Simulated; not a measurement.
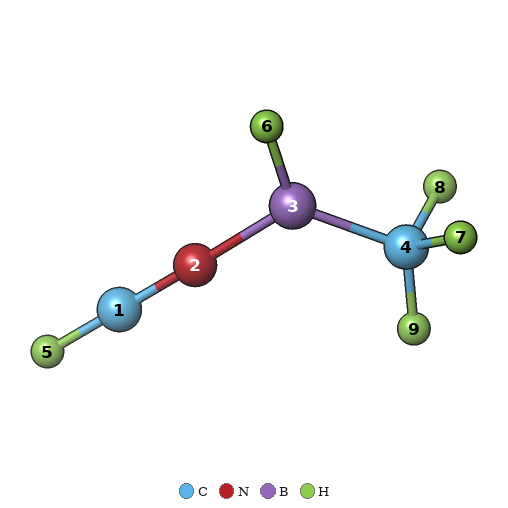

Charge +1, singlet. Computed geometry: PBE-D4/def2-SVP optimisation. No frequency run is at hand to confirm it as a minimum.

List the bonds and their lengths.

| bond | length (Å) |
| --- | --- |
| C1–N2 | 1.159 |
| C1–H5 | 1.099 |
| N2–B3 | 1.509 |
| B3–C4 | 1.528 |
| B3–H6 | 1.209 |
| C4–H7 | 1.113 |
| C4–H8 | 1.124 |
| C4–H9 | 1.105 |

A run of the calculation behind this (9 atoms in its input) took 17 s (wall time) on 2 threads of Intel Xeon Platinum 8175M. The host was shared, so the time is rough. The program was a development build.
